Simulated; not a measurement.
System: Cu(110) monolayer.

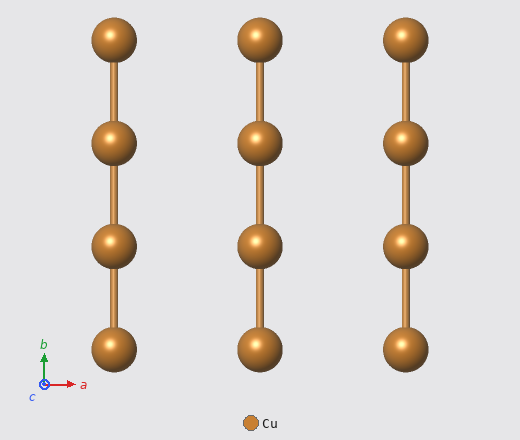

The structure (copper orange). 3×4×1 cells are drawn.

The cell holds 1 atom: 1 Cu. Cell: a = 3.610 Å, b = 2.553 Å, c = 18.000 Å, α = 90.0°, β = 90.0°, γ = 90.0°. Vacuum lies along c.

```xyz
1
Lattice="3.6100 0.0000 0.0000 0.0000 2.5527 0.0000 0.0000 0.0000 18.0000" Properties=species:S:1:pos:R:3
Cu    1.8050    1.2763    9.0000
```

Method: plane-wave DFT, PBE, built-in PAW. Settings: metal Cu, face 110, setting 1 layer.

Running mean over 1.276 Å of the planar mean; the ramp of the sawtooth is left out.

**Question.** What does the calculation give for the electron's electrostatic potential energy less the Fermi level against z?

In the vacuum the potential turns flat, and its height over the Fermi level, 5.08 eV, is the work function of the face beside that plateau.

Table of electron's electrostatic potential energy less the Fermi level by z:

| z (Å) | electron's electrostatic potential energy less the Fermi level (eV) |
| --- | --- |
| 3.0 | 5.08 |
| 3.5 | 5.08 |
| 4.0 | 5.08 |
| 4.5 | 5.08 |
| 5.0 | 5.08 |
| 5.5 | 5.08 |
| 6.0 | 5.07 |
| 6.5 | 5.02 |
| 7.0 | 4.86 |
| 7.5 | 4.25 |
| 8.0 | 1.68 |
| 8.5 | -2.99 |
| 9.0 | -5.68 |
| 9.5 | -2.99 |
| 10.0 | 1.68 |
| 10.5 | 4.25 |
| 11.0 | 4.86 |
| 11.5 | 5.02 |
| 12.0 | 5.07 |
| 12.5 | 5.08 |
| 13.0 | 5.08 |
| 13.5 | 5.08 |
| 14.0 | 5.08 |
| 14.5 | 5.08 |
| 15.0 | 5.08 |

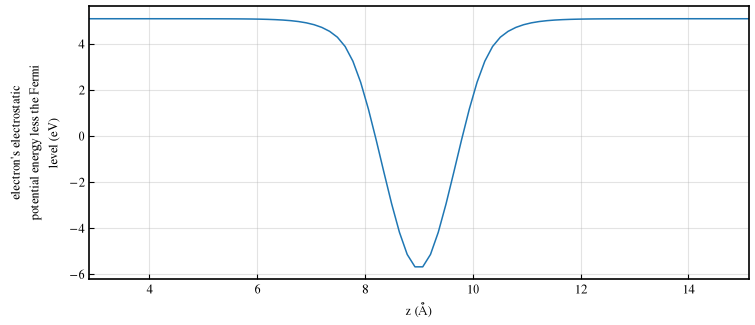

Electron's electrostatic potential energy less the Fermi level, plotted against z.

Measured cost of this study's runs, whether or not they are used above (Cu, k-mesh 11×16×1, cutoff 420 eV), all on 2 threads of Arm Neoverse N1, shared host:

| run | level | atoms | runs | wall time |
| --- | --- | --- | --- | --- |
| SCF | PBE | 1 | 1 | 23 s |
| SCF | PBE | 2 | 1 | 38 s |
| SCF | PBE | 3 | 1 | 65 s |
| SCF | PBE | 4 | 1 | 83 s |
| SCF | PBE | 5 | 1 | 1.8 min |
| SCF | PBE | 6 | 1 | 2.5 min |
| SCF | PBE | 8 | 1 | 3.9 min |
| SCF | PBE | 10 | 1 | 5.8 min |
| SCF | PBE | 13 | 1 | 9.9 min |
| SCF | PBE | 7 | 3 | 2.2 to 3.7 min each |
| SCF (altered settings) | PBE+U | 1 | 1 | 35 s |

[Logs are printed without paths, hosts, clocks, repeated set-up lines and the standing remarks that a program may print on its own settings, such as how far it seeks lower states.]

[Hosts, paths, dates, database ids (printed as entryN), source tags and the programs' standing remarks are cut or masked in the printed files.]

[Maps of the electrostatic potential energy from the program leave out the sawtooth potential of an applied field or a dipole correction, so their vacuum need not be flat; planar profiles and work functions include it.]
